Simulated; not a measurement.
# TiNb3B: what a guessed cell relaxes into

The task: take a trial cell of TiNb3B to zero force and stress.

Program: an electronic-structure code. Level of theory: DFT PBE, scalar-relativistic, plane waves, PAW. These are calculated values, not measurements.

**1. Starting point**

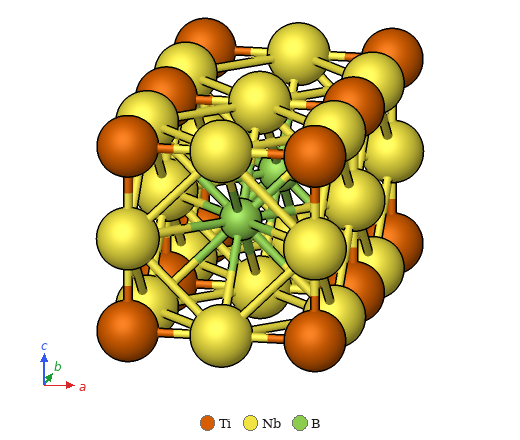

The starting structure, seen slightly off an axis (titanium orange, niobium yellow, boron green). 1×2×1 cells are drawn. Atoms on the faces are drawn again on the opposite ones.

As a file:

```cif
data_structure
_symmetry_space_group_name_H-M 'P 1'
_symmetry_Int_Tables_number 1
_cell_length_a 3.8505
_cell_length_b 3.8505
_cell_length_c 3.8505
_cell_angle_alpha 90.000
_cell_angle_beta 90.000
_cell_angle_gamma 90.000
_cell_volume 57.09
loop_
_atom_site_label
_atom_site_type_symbol
_atom_site_fract_x
_atom_site_fract_y
_atom_site_fract_z
_atom_site_occupancy
Ti1 Ti 0.00000 0.00000 0.00000 1
Nb1 Nb 0.50000 0.00000 0.00000 1
Nb2 Nb 0.00000 0.50000 0.00000 1
Nb3 Nb 0.00000 0.00000 0.50000 1
B1 B 0.50000 0.50000 0.50000 1
```

Recipe of the guess: species swapped into a database cell of SrSnO3 (Pm-3m, No. 221), with B on the Sr sites, Ti on the Sn sites and Nb on the O sites. Its size is a rough estimate.

**2. Probe: one point on a coarse mesh**

input.yaml reads:

```yaml
crystal:
  lattice:
    - [3.85053461, 0.0, 0.0]
    - [0.0, 3.85053461, 0.0]
    - [0.0, 0.0, 3.85053461]
  atoms:
    - { symbol: Ti, position: [0.0, 0.0, 0.0] }
    - { symbol: Nb, position: [0.5, 0.0, 0.0] }
    - { symbol: Nb, position: [0.0, 0.5, 0.0] }
    - { symbol: Nb, position: [0.0, 0.0, 0.5] }
    - { symbol: B, position: [0.5, 0.5, 0.5] }
basis:
  ecutwfc: 420
kpoints:
  mp_grid: { grid: [4, 4, 4] }
hamiltonian:
  xc: pbe
scf:
  occupations: { method: gaussian, width: 0.1 }
  lower_state_search: "off"
output:
  forces: true
  stress: true
  eigenvalues: true
```

Command:

```
dft run input.yaml --threads 1 --pin off --max-ram 2560MiB --backend cpu --events-out ev --progress --plain --runs-dir out
```

Standard output, shortened:

```text
[...]
SCF converged after 7 iterations
Free energy (F): -16291.705594 eV
[...]
E sigma→0 (E₀):  -16291.695344 eV
Entropy (-TS):   -0.020500 eV (-4.100 meV/atom)
Fermi energy:    23.067120 eV
[...]
--- Forces (eV/Å), atoms counted from 1 ---
  atom   1  Ti    -0.00000000     0.00000000     0.00000000
  atom   2  Nb     0.00000000    -0.00000000     0.00000000
  atom   3  Nb     0.00000000     0.00000000    -0.00000000
  atom   4  Nb     0.00000000     0.00000000     0.00000000
  atom   5  B      0.00000000     0.00000000     0.00000000
[...]
--- Stress (GPa, compression-positive) ---
      146.798631       0.000000       0.000000
        0.000000     146.798631       0.000000
        0.000000       0.000000     146.798631
  P = ⅓ Tr σ = 146.7986 GPa (1467.986 kbar)
--- Band table (eV; the first three rows and the last of 10) ---
[...]
```

Wall time 1.1 s (1 thread of AMD EPYC 7R43 (Zen 3), shared host); peak memory 0.38 GiB.

Read-out: pressure 146.8 GPa, largest force 0.00 eV/Å, gap on this mesh none (metal). A guess like this is first relaxed loosely on the coarse mesh.

**3. Rough relaxation on the coarse mesh**

input.yaml, as its differences from that of step 2:

```diff
@@ -24 +24,6 @@
   eigenvalues: true
+relax:
+  adjacent_minimum: "off"
+  f_tol: 0.04
+  max_steps: 70
+  cell: { stress_tol: 0.4 }
```

Command:

```
dft run input.yaml --threads 1 --pin off --max-ram 2560MiB --backend cpu --events-out ev --progress --plain --runs-dir out
```

Standard output:

```text
Warning: RAYON_NUM_THREADS=1 ignored (pool sized by the plan → 1); use --threads N
Engine: dft, x86_64-unknown-linux-gnu
Pseudopotentials: kind: paw
Pseudopotential: Ti, paw, valence charge 12, recommended cutoff 420 eV (normal), Ti.paw
Pseudopotential: Nb, paw, valence charge 13, recommended cutoff 420 eV (normal), Nb.paw
Pseudopotential: B, paw, valence charge 3, recommended cutoff 420 eV (normal), B.paw
Functional definition: PBE
  parameter kappa = 0.804
  parameter beta = 0.06672455060314922
  exchange = pbe_x(kappa = kappa, mu = beta*pi^2/3)
  correlation = pbe_c(beta = beta)
Crystal: 5 atoms, lattice volume = 57.090 Å³
Basis set: ecut = 420 eV, 1141 PW (Γ), exchange–correlation on 54×54×54 points (8 copies of the dense FFT grid, shifted against one another)
Bands: 33, of which v1, the nominal top of the filled ones, is band 27 counted from 1 (26 counted from 0)
Symmetry: 48 space group operations
Space group: Pm-3m (ITA 221), of the structure as read, at distance tolerance 3.9e-5 Å
k-points: 10 of 64
Non-local potential: Ti, projectors of the file, l = 0: 3, l = 1: 2, l = 2: 3, l = 3: 1
Non-local potential: Nb, projectors of the file, l = 0: 3, l = 1: 2, l = 2: 2, l = 3: 1
Non-local potential: B, projectors of the file, l = 0: 2, l = 1: 2, l = 2: 1
PAW form: soft (Blöchl's): semilocal exchange-correlation on the pseudo side does not see the compensation charge
PAW one-centre angular grid: Ti, 590 points (default); XC on 64 Gauss nodes
PAW one-centre angular grid: Nb, 590 points (default); XC on 64 Gauss nodes
PAW one-centre angular grid: B, 110 points (default); XC on 64 Gauss nodes
Initial density: superposition of atomic densities (neutral atoms: chi_scale 0, normalization atom), corrected by the library's trained network
Initial wavefunctions: pseudopotential atomic-orbital guess
Functional: x = pbe(κ = 0.804, μ = 0.2195149727645171), c = pbe(β = 0.06672455060314922)
SCF iter   1: F=—  HF=-16292.047099 eV  |F-HF|=—  |Δ(HF+E_count)|=         —  Δρ=5.97e-2  dr2=1.87e0  ethr=1.77e-3  ⟨swp⟩=5.4  Hψ=1319  notcnv=0
preconditioner: auto → Resta (q_TF=auto, 2.703 Å⁻¹)  ε∞=15.2  [insulator: Δε(μ)=0.162 eV  Ē_g=6.108 eV  σ=0.100 eV  W_gap=0.67  n_scr=18 (ndim 8)  ℏωp=23.1 eV  f_vac=0.000  D(μ)=3.92/eV (n_scr^D=32)  ε∞_Penn≈15.2]
SCF iter   2: F=—  HF=-16291.809403 eV  |F-HF|=—  |Δ(HF+E_count)|=   2.38e-1  Δρ=3.25e-2  dr2=5.10e-1  ethr=1.77e-3  ⟨swp⟩=2.0  Hψ=478  notcnv=0  defer=9
preconditioner: auto → Kerker (q_TF=auto, 2.703 Å⁻¹)  [metal: Δε(μ)=0.038 eV  Ē_g=6.046 eV  σ=0.100 eV  W_gap=0.21  n_scr=18 (ndim 8)  ℏωp=23.1 eV  f_vac=0.000  D(μ)=3.58/eV (n_scr^D=32)]
SCF iter   3: F=—  HF=-16291.704695 eV  |F-HF|=—  |Δ(HF+E_count)|=   1.05e-1  Δρ=2.66e-3  dr2=2.26e-3  ethr=9.44e-4  ⟨swp⟩=2.0  Hψ=465  notcnv=0  defer=9
SCF iter   4: F=—  HF=-16291.705228 eV  |F-HF|=—  |Δ(HF+E_count)|=   5.32e-4  Δρ=8.25e-4  dr2=3.26e-4  ethr=4.18e-6  ⟨swp⟩=2.2  Hψ=635  notcnv=0  defer=10
SCF iter   5: F=—  HF=-16291.705212 eV  |F-HF|=—  |Δ(HF+E_count)|=   1.55e-5  Δρ=1.88e-4  dr2=2.06e-5  ethr=6.03e-7  ⟨swp⟩=2.0  Hψ=431  notcnv=0  defer=10
SCF iter   6: F=—  HF=-16291.705594 eV  |F-HF|=—  |Δ(HF+E_count)|=   3.82e-4  Δρ=3.65e-5  dr2=5.06e-7  ethr=3.82e-8  ⟨swp⟩=2.0  Hψ=419  notcnv=0  defer=10
SCF iter   7: F=-16291.705594 eV  HF=-16291.705594 eV  |F-HF|=6.56e-9  |Δ(HF+E_count)|=   1.42e-8  Δρ=8.11e-6  dr2=2.96e-8  ethr=1.85e-10  ⟨swp⟩=9.2  Hψ=1411  notcnv=0
SCF 1 converged in 7 iterations: F = -16291.705594 eV  dr2 = 2.96e-8
relax step   1: F+E_penalty+E_count = -16291.70559391 eV  Δ(F+E_penalty+E_count) = +0.000e0 eV  max|allowed force component| = 8.980e-30 eV/Å  Δτ_max = 0.0000 Å  P = +146.799 GPa  Ω = 57.090 Å³  (7 SCF iters, dr2 threshold 1.00e-7 eV, accepted)
Crystal: 5 atoms, lattice volume = 65.854 Å³
Basis set: ecut = 420 eV, 1309 PW (Γ), exchange–correlation on 54×54×54 points (8 copies of the dense FFT grid, shifted against one another)
Initial density: handed on by an earlier stage of this run
Initial wavefunctions: those handed on with the density
SCF iter   1: F=—  HF=-16298.258588 eV  |F-HF|=—  |Δ(HF+E_count)|=         —  Δρ=5.42e-2  dr2=3.43e0  ethr=3.10e-3  ⟨swp⟩=8.3  Hψ=1354  notcnv=0
preconditioner: auto → Kerker (q_TF=auto, 2.640 Å⁻¹)  [metal: Δε(μ)=0.025 eV  Ē_g=5.107 eV  σ=0.100 eV  W_gap=0.14  n_scr=18 (ndim 8)  ℏωp=21.5 eV  f_vac=0.000  D(μ)=2.57/eV (n_scr^D=18)]
SCF iter   2: F=—  HF=-16297.733815 eV  |F-HF|=—  |Δ(HF+E_count)|=   5.25e-1  Δρ=1.68e-2  dr2=4.60e-1  ethr=3.10e-3  ⟨swp⟩=2.4  Hψ=545  notcnv=0  defer=11
SCF iter   3: F=—  HF=-16297.648905 eV  |F-HF|=—  |Δ(HF+E_count)|=   8.49e-2  Δρ=5.23e-3  dr2=3.18e-2  ethr=8.52e-4  ⟨swp⟩=2.3  Hψ=451  notcnv=0  defer=12
SCF iter   4: F=—  HF=-16297.640555 eV  |F-HF|=—  |Δ(HF+E_count)|=   8.35e-3  Δρ=1.14e-3  dr2=1.26e-3  ethr=5.88e-5  ⟨swp⟩=2.4  Hψ=581  notcnv=0  defer=11
SCF iter   5: F=—  HF=-16297.640280 eV  |F-HF|=—  |Δ(HF+E_count)|=   2.75e-4  Δρ=3.08e-4  dr2=6.98e-5  ethr=2.34e-6  ⟨swp⟩=2.4  Hψ=473  notcnv=0  defer=11
SCF iter   6: F=—  HF=-16297.640826 eV  |F-HF|=—  |Δ(HF+E_count)|=   5.46e-4  Δρ=9.78e-5  dr2=7.30e-6  ethr=1.29e-7  ⟨swp⟩=2.2  Hψ=544  notcnv=0  defer=10
SCF iter   7: F=-16297.640825 eV  HF=-16297.640825 eV  |F-HF|=1.21e-7  |Δ(HF+E_count)|=   1.01e-6  Δρ=1.67e-5  dr2=2.55e-7  ethr=9.26e-10  ⟨swp⟩=8.4  Hψ=1616  notcnv=0
SCF 2 converged in 7 iterations: F = -16297.640825 eV  dr2 = 2.55e-7
relax step   2: F+E_penalty+E_count = -16297.64082472 eV  Δ(F+E_penalty+E_count) = -5.935e0 eV  max|allowed force component| = 5.617e-29 eV/Å  Δτ_max = 0.0000 Å  P = +76.752 GPa  Ω = 65.854 Å³  energy of the carried Pulay correction = -1.082e-2 eV  (7 SCF iters, dr2 threshold 5.00e-7 eV, accepted)
Crystal: 5 atoms, lattice volume = 75.470 Å³
Basis set: ecut = 420 eV, 1419 PW (Γ), exchange–correlation on 54×54×54 points (8 copies of the dense FFT grid, shifted against one another)
SCF iter   1: F=—  HF=-16301.343478 eV  |F-HF|=—  |Δ(HF+E_count)|=         —  Δρ=4.20e-2  dr2=2.54e0  ethr=3.10e-3  ⟨swp⟩=7.7  Hψ=1318  notcnv=0
preconditioner: auto → Kerker (q_TF=auto, 2.580 Å⁻¹)  [metal: Δε(μ)=0.054 eV  Ē_g=4.406 eV  σ=0.100 eV  W_gap=0.29  n_scr=26 (ndim 8)  ℏωp=20.0 eV  f_vac=0.000  D(μ)=6.15/eV (n_scr^D=80)]
SCF iter   2: F=—  HF=-16301.004642 eV  |F-HF|=—  |Δ(HF+E_count)|=   3.39e-1  Δρ=1.15e-2  dr2=2.22e-1  ethr=3.10e-3  ⟨swp⟩=2.4  Hψ=534  notcnv=0  defer=9
preconditioner: auto → Resta (q_TF=auto, 2.580 Å⁻¹)  ε∞=21.2  [insulator: Δε(μ)=0.109 eV  Ē_g=4.463 eV  σ=0.100 eV  W_gap=0.56  n_scr=26 (ndim 8)  ℏωp=20.0 eV  f_vac=0.000  D(μ)=6.52/eV (n_scr^D=80)  ε∞_Penn≈21.2]
SCF iter   3: F=—  HF=-16300.972043 eV  |F-HF|=—  |Δ(HF+E_count)|=   3.26e-2  Δρ=4.57e-3  dr2=1.55e-2  ethr=4.10e-4  ⟨swp⟩=2.0  Hψ=412  notcnv=0  defer=11
SCF iter   4: F=—  HF=-16300.969609 eV  |F-HF|=—  |Δ(HF+E_count)|=   2.43e-3  Δρ=8.13e-4  dr2=2.89e-4  ethr=2.86e-5  ⟨swp⟩=2.0  Hψ=419  notcnv=0  defer=11
SCF iter   5: F=—  HF=-16300.970018 eV  |F-HF|=—  |Δ(HF+E_count)|=   4.09e-4  Δρ=1.10e-4  dr2=1.06e-5  ethr=5.35e-7  ⟨swp⟩=1.8  Hψ=424  notcnv=0  defer=12
SCF iter   6: F=—  HF=-16300.970018 eV  |F-HF|=—  |Δ(HF+E_count)|=   8.73e-8  Δρ=3.38e-5  dr2=8.03e-7  ethr=9.26e-10  ⟨swp⟩=9.4  Hψ=1660  notcnv=0
SCF iter   7: F=-16300.970018 eV  HF=-16300.970018 eV  |F-HF|=1.61e-9  |Δ(HF+E_count)|=   3.03e-8  Δρ=4.63e-6  dr2=1.57e-8  ethr=9.26e-10  ⟨swp⟩=4.0  Hψ=981  notcnv=0
the search or the solves at the SCF's close seem to have found levels that the self-consistency loop had missed (the run counts 1). By its estimate they hold under 1e-12 electrons; where the run keeps them, the occupations were computed again with them
SCF 3 converged in 7 iterations: F = -16300.970018 eV  dr2 = 1.57e-8
relax step   3: F+E_penalty+E_count = -16300.97001808 eV  Δ(F+E_penalty+E_count) = -3.329e0 eV  max|allowed force component| = 1.292e-28 eV/Å  Δτ_max = 0.0000 Å  P = +39.850 GPa  Ω = 75.470 Å³  energy of the carried Pulay correction = -2.105e-2 eV  (7 SCF iters, dr2 threshold 5.00e-7 eV, accepted)
[... 11 lines left out ...]
relax step   4: F+E_penalty+E_count = -16302.62191117 eV  Δ(F+E_penalty+E_count) = -1.652e0 eV  max|allowed force component| = 6.101e-30 eV/Å  Δτ_max = 0.0000 Å  P = +12.618 GPa  Ω = 85.848 Å³  energy of the carried Pulay correction = -3.059e-2 eV  (7 SCF iters, dr2 threshold 5.00e-7 eV, accepted)
[... 12 lines left out ...]
relax step   5: F+E_penalty+E_count = -16302.87016965 eV  Δ(F+E_penalty+E_count) = -2.483e-1 eV  max|allowed force component| = 4.754e-29 eV/Å  Δτ_max = 0.0000 Å  P = +1.758 GPa  Ω = 91.678 Å³  energy of the carried Pulay correction = -3.538e-2 eV  (7 SCF iters, dr2 threshold 5.00e-7 eV, accepted)
[... 12 lines left out ...]
relax step   6: F+E_penalty+E_count = -16302.87527689 eV  Δ(F+E_penalty+E_count) = -5.107e-3 eV  max|allowed force component| = 1.358e-29 eV/Å  Δτ_max = 0.0000 Å  P = -0.012 GPa  Ω = 92.784 Å³  energy of the carried Pulay correction = -3.625e-2 eV  (6 SCF iters, dr2 threshold 5.00e-7 eV, accepted)
[... 12 lines left out ...]
relax step   7: F+E_penalty+E_count = -16303.08017624 eV  Δ(F+E_penalty+E_count) = -2.049e-1 eV  max|allowed force component| = 1.606e-29 eV/Å  Δτ_max = 0.0000 Å  P = +3.183 GPa  Ω = 92.784 Å³  stress off target by 3.18e0 GPa  SCF on the basis re-selected at this cell (its energy is not comparable with the rows above)  (7 SCF iters)
[... 12 lines left out ...]
relax step   8: F+E_penalty+E_count = -16303.10390772 eV  Δ(F+E_penalty+E_count) = -2.373e-2 eV  max|allowed force component| = 6.469e-30 eV/Å  Δτ_max = 0.0000 Å  P = +0.653 GPa  Ω = 94.849 Å³  energy of the carried Pulay correction = -6.632e-4 eV  (6 SCF iters, dr2 threshold 5.00e-7 eV, accepted)
[... 11 lines left out ...]
relax step   9: F+E_penalty+E_count = -16303.10487675 eV  Δ(F+E_penalty+E_count) = -9.690e-4 eV  max|allowed force component| = 5.483e-30 eV/Å  Δτ_max = 0.0000 Å  P = +0.029 GPa  Ω = 95.397 Å³  energy of the carried Pulay correction = -8.534e-4 eV  (6 SCF iters, dr2 threshold 5.00e-7 eV, accepted)
iter 1 solved again at ethr=2.68e-8 eV; its pass at ethr=3.10e-3 eV (dr2=1.45e-5 eV) is discarded
SCF iter   1: F=—  HF=-16303.105547 eV  |F-HF|=—  |Δ(HF+E_count)|=         —  Δρ=1.14e-4  dr2=4.56e-7  ethr=2.68e-8  ⟨swp⟩=3.7  Hψ=2242  notcnv=0
preconditioner: auto → Kerker (q_TF=auto, 2.481 Å⁻¹)  [metal: Δε(μ)=0.094 eV  Ē_g=3.498 eV  σ=0.100 eV  W_gap=0.49  n_scr=26 (ndim 8)  ℏωp=17.8 eV  f_vac=0.000  D(μ)=4.87/eV (n_scr^D=32)]
SCF iter   2: F=—  HF=-16303.105610 eV  |F-HF|=—  |Δ(HF+E_count)|=   6.29e-5  Δρ=5.79e-5  dr2=1.13e-7  ethr=8.45e-10  ⟨swp⟩=2.2  Hψ=538  notcnv=0
SCF iter   3: F=—  HF=-16303.105622 eV  |F-HF|=—  |Δ(HF+E_count)|=   1.14e-5  Δρ=6.55e-6  dr2=7.96e-9  ethr=2.09e-10  ⟨swp⟩=2.0  Hψ=417  notcnv=0
iter 4 did not close the SCF: its close was put off for the readings that it lacked (scf_convergence_deferred on its scf_iter line)
SCF iter   4: F=-16303.105622 eV  HF=-16303.105622 eV  |F-HF|=1.70e-9  |Δ(HF+E_count)|=   1.16e-7  Δρ=1.03e-6  dr2=3.70e-10  ethr=1.47e-11  ⟨swp⟩=2.1  Hψ=515  notcnv=0
iter 5 did not close the SCF: its close was put off for the readings that it lacked (scf_convergence_deferred on its scf_iter line)
SCF iter   5: F=-16303.105622 eV  HF=-16303.105622 eV  |F-HF|=2.18e-11  |Δ(HF+E_count)|=   1.76e-9  Δρ=2.82e-7  dr2=1.03e-10  ethr=1.00e-12  ⟨swp⟩=1.9  Hψ=383  notcnv=0
SCF iter   6: F=-16303.105622 eV  HF=-16303.105622 eV  |F-HF|=7.28e-12  |Δ(HF+E_count)|=  3.64e-12  Δρ=6.52e-8  dr2=6.73e-12  ethr=1.00e-12  ⟨swp⟩=2.1  Hψ=765  notcnv=0
SCF 10 converged in 6 iterations: F = -16303.105622 eV  dr2 = 6.73e-12
relax step  10: F+E_penalty+E_count = -16303.10562180 eV  Δ(F+E_penalty+E_count) = -7.450e-4 eV  max|allowed force component| = 7.810e-30 eV/Å  Δτ_max = 0.0000 Å  P = +0.019 GPa  Ω = 95.397 Å³  stress off target by 1.87e-2 GPa  SCF on the basis re-selected at this cell (its energy is not comparable with the rows above)  (6 SCF iters)
basis re-selected at this cell: Δ(F+E_penalty+E_count) = -7.450e-4 eV, ΔP = -0.011 GPa vs the last step (what re-selecting the basis moved, of the pressure what is left beyond the Pulay correction that the steps carried, after the strain that the cell walked since its last selection, with what the two solves' SCF thresholds leave and, on support functions, any second-order correction that the steps lacked; it is no measure of the basis error at this ecutwfc). This SCF's stress stands 1.87e-2 GPa from its target on what of the cell is left free (relax.cell.stress_tol is 4.00e-1 GPa) and its largest allowed force component is 7.81e-30 eV/Å (relax.f_tol is 4.00e-2 eV/Å): within both
SCF converged after 6 iterations
Free energy (F): -16303.105622 eV
Harris-Foulkes:  -16303.105622 eV  (|F-HF|=7.28e-12)
Internal energy: -16303.081259 eV  (E = F + TS)
E sigma→0 (E₀):  -16303.093440 eV
Entropy (-TS):   -0.024363 eV (-4.873 meV/atom)
Fermi energy:    12.586858 eV
--- Per-component energies (eV) ---
  E_band       = -551.120371
  E_kinetic    = 1504.115881
  E_local      = -4585.216809  (includes V_loc(G=0)·N_el)
  E_nonlocal   = 392.467191
  E_hartree    = 1717.815725
  E_xc         = -650.243851
  E_vxc        = -791.343368  (∫ρ·V_xc dr)
  E_paw        = -10353.318336  (= ΣΔE_a)
  E_vpaw       = -506.774954  (= ΣTr[D̂ρ^β])
  E_aug_tail   = 0.000146  (compensation charges beyond the density's cutoff)
  E_ewald      = -4328.701207
  E_smearing   = -0.024363  (= −TS)
  E_closure    = -0.000000  (closes the sum)
  Σ components = -16303.105622   (vs F -16303.105622, Δ=0.00e0)
--- Forces (eV/Å), atoms counted from 1 ---
  atom   1  Ti    -0.00000000    -0.00000000    -0.00000000
  atom   2  Nb     0.00000000    -0.00000000     0.00000000
  atom   3  Nb    -0.00000000     0.00000000    -0.00000000
  atom   4  Nb     0.00000000    -0.00000000     0.00000000
  atom   5  B     -0.00000000     0.00000000     0.00000000
  max |Σ_I F_I| component: 8.28e-30 eV/Å
--- Stress (GPa, compression-positive) ---
        0.018654      -0.000000       0.000000
       -0.000000       0.018654      -0.000000
        0.000000      -0.000000       0.018654
  P = ⅓ Tr σ = 0.0187 GPa (0.187 kbar)
--- Band table (eV; the first three rows and the last of 10) ---
  k-point 0: bands = ["-43.0062", "-42.1230", "-42.1230", "-41.7173", "-20.5341", "-20.5341", "-20.5341", "-18.2037", "-18.2037", "-18.2037", "-18.1996", "-18.1996", "-18.1996", "-16.8063", "-16.8063", "-16.8063", "5.7721", "8.7648", "8.7648", "8.7648", "9.8791", "10.3275", "10.3275", "11.1214", "11.1214", "12.7734", "12.7734", "12.7734", "13.9213", "13.9213", "13.9213", "14.0040", "16.0519"]
  k-point 1: bands = ["-42.9566", "-42.1366", "-42.1230", "-41.7664", "-20.5208", "-20.5208", "-20.0868", "-18.2207", "-18.2207", "-18.2072", "-18.2063", "-18.2013", "-18.2013", "-17.3678", "-16.8081", "-16.8081", "6.1702", "8.8433", "9.2135", "9.2135", "9.5903", "10.4185", "10.6538", "11.2962", "11.5362", "12.2654", "12.2654", "12.7195", "13.6553", "14.1719", "14.1719", "14.7163", "15.3496"]
  k-point 2: bands = ["-42.9006", "-42.1567", "-42.1229", "-41.8153", "-20.5073", "-20.5073", "-19.2785", "-18.3716", "-18.2397", "-18.2397", "-18.2089", "-18.2011", "-18.2011", "-18.1299", "-16.8098", "-16.8098", "6.7801", "8.7059", "8.9276", "9.8156", "9.8156", "10.4766", "10.5626", "12.2810", "12.3510", "12.3510", "12.6320", "12.7265", "12.7265", "13.3971", "13.9481", "14.1942", "14.3104"]
  k-point 9: bands = ["-42.5782", "-42.1563", "-42.1563", "-42.1563", "-19.1544", "-19.1544", "-19.1544", "-18.5391", "-18.4103", "-18.4103", "-18.4103", "-18.2847", "-18.2847", "-18.0738", "-18.0738", "-18.0738", "6.9513", "10.2963", "10.2963", "10.2963", "11.2105", "11.2105", "11.2105", "12.4153", "12.4153", "12.4153", "13.9209", "14.0064", "14.0064", "14.0064", "14.3155", "14.3155", "14.3155"]
--- Relaxed structure (8 steps of the walk, 8 accepted, 2 SCFs on fresh bases) ---
  F+E_penalty+E_count = -16303.10562180 eV   max|allowed force component| = 7.810e-30 eV/Å   (the final SCF, on the basis selected at the relaxed cell)
  cell:  # Å, volume = 95.3966 Å³
    - [4.569242779287879, 2.3071035792138772e-33, -1.0913603018194335e-33]
    - [4.361428853226928e-33, 4.569242779287879, -6.419766481290786e-34]
    - [-1.0913603018194335e-33, -6.419766481290786e-34, 4.569242779287879]
  atoms:
    - { symbol: Ti, position: [4.558860170069785e-38, -1.7584175047934393e-37, 1.3025314799609294e-38] }
    - { symbol: Nb, position: [0.5, -1.432784633209848e-37, -1.9537972281153236e-38] }
    - { symbol: Nb, position: [8.10825849627971e-37, 0.5, -1.9537972252244612e-38] }
    - { symbol: Nb, position: [6.805727011457003e-37, -5.014746216857329e-37, 0.5] }
    - { symbol: B, position: [0.5, 0.5, 0.5] }
```

It took 12 s on 1 thread of AMD EPYC 7R43 (Zen 3), shared host; peak memory 0.44 GiB.

Step by step:

```
step  E - E(step 1) (eV/cell)  largest force component (eV/Å)  pressure (GPa)  volume (Å³)
   1                   0.0000                          0.0000          146.80        57.09
   2                  -5.9352                          0.0000           76.75        65.85
   3                  -9.2644                          0.0000           39.85        75.47
   4                 -10.9163                          0.0000           12.62        85.85
   5                 -11.1646                          0.0000            1.76        91.68
   6                 -11.1697                          0.0000           -0.01        92.78
   7                 -11.3746                          0.0000            3.18        92.78
   8                 -11.3983                          0.0000            0.65        94.85
   9                 -11.3993                          0.0000            0.03        95.40
  10                 -11.4000                          0.0000            0.02        95.40
```

Step 1 is the start. Steps 7, 10 each repeat the geometry before them on a plane-wave basis chosen anew, so the energy can jump there without any move.

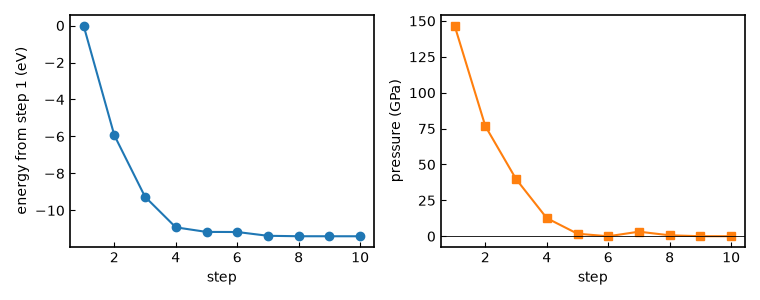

Energy and pressure along the relaxation.

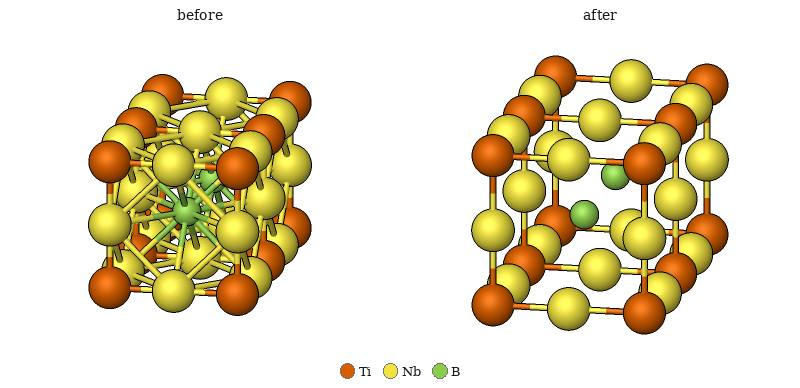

The structure before (left) and after (right) the relaxation, drawn at the same scale.

|  | before | after | change |
| --- | --- | --- | --- |
| a (Å) | 3.851 | 4.569 | +18.7 % |
| b (Å) | 3.851 | 4.569 | +18.7 % |
| c (Å) | 3.851 | 4.569 | +18.7 % |
| volume (Å³/atom) | 11.42 | 19.08 | +67.1 % |
| shortest distance (Å) | 1.925 | 2.285 | +18.7 % |
| space group (0.01 Å) | Pm-3m | Pm-3m | same |

The run keeps the 48 symmetry operations of the start, so it could not have lowered the symmetry.

(Part 1 of 2 ends here.)
